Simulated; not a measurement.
**Single-point calculation, with input and output: Ta (charge −1)**

The run: single-point calculation of Ta (slab, 8 atoms in the cell, total charge −1). Method and program: DFT PBE, scalar-relativistic, plane waves, PAW.

It belongs to a series of runs on one base structure; here: total charge: -1.

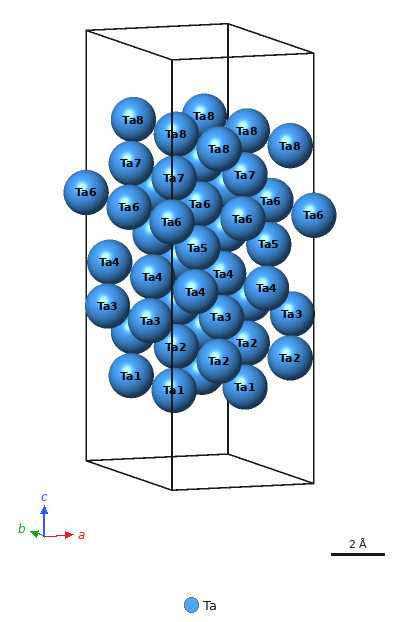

The structure as given in the input (spheres-only view of the 2 × 2 repeat of the cell, with the vacuum cut short, seen slightly off an axis; atoms are numbered from 1 in the order of the input). An atom can appear more than once, as a periodic image.

The input
```yaml
crystal:
  lattice:
    - [2.8743851304, 0.0, 0.0]
    - [0.0, 4.6938512624, 0.0]
    - [0.0, 0.0, 24.4849870147]
  atoms:
    - { symbol: Ta, position: [0.3333333333, 0.5, 0.3063101482] }
    - { symbol: Ta, position: [0.6666666667, 0.0, 0.3616501058] }
    - { symbol: Ta, position: [0.0, 0.5, 0.4169900635] }
    - { symbol: Ta, position: [0.3333333333, 0.0, 0.4723300212] }
    - { symbol: Ta, position: [0.6666666667, 0.5, 0.5276699788] }
    - { symbol: Ta, position: [0.0, 0.0, 0.5830099365] }
    - { symbol: Ta, position: [0.3333333333, 0.5, 0.6383498942] }
    - { symbol: Ta, position: [0.6666666667, 0.0, 0.6936898518] }
total_charge: -1
basis:
  ecutwfc: 420
kpoints:
  mp_grid: { grid: [12, 8, 1] }
hamiltonian:
  xc: pbe
scf:
  occupations: { method: gaussian, width: 0.1 }
  max_iter: 74
output:
  forces: true
  stress: true
  eigenvalues: true
efield:
  axis: 3
  dipole_correction: true
  ramp_width: 0.04
```

Hardware: 4 threads of AMD EPYC (Zen 3), 189 GiB of memory available, shared host.

Run as:
```bash
dft run input.yaml --threads 4 --pin off --max-ram 9216MiB --backend cpu --events-out ev --progress --plain --runs-dir out
```

Log
```
Error: efield: with total_charge ≠ 0 without external_charges — the saw-weighted dipole of a charged cell depends on the ramp position (the isolated-slab reference a dipole correction restores does not exist for a charged slab), so the field energy is ill-defined under the jellium convention; neutralise the cell or drop the efield: block, which crystal.periodic lets a charged slab do
```

Outcome

- outcome: refused by the program

The program refused the input: “efield: with total_charge ≠ 0 without external_charges — the saw-weighted dipole of a charged cell depends on the ramp position (the isolated-slab reference a dipole correction restores does not exist for a charged slab), so the field energy is ill-defined under the jellium convention …”
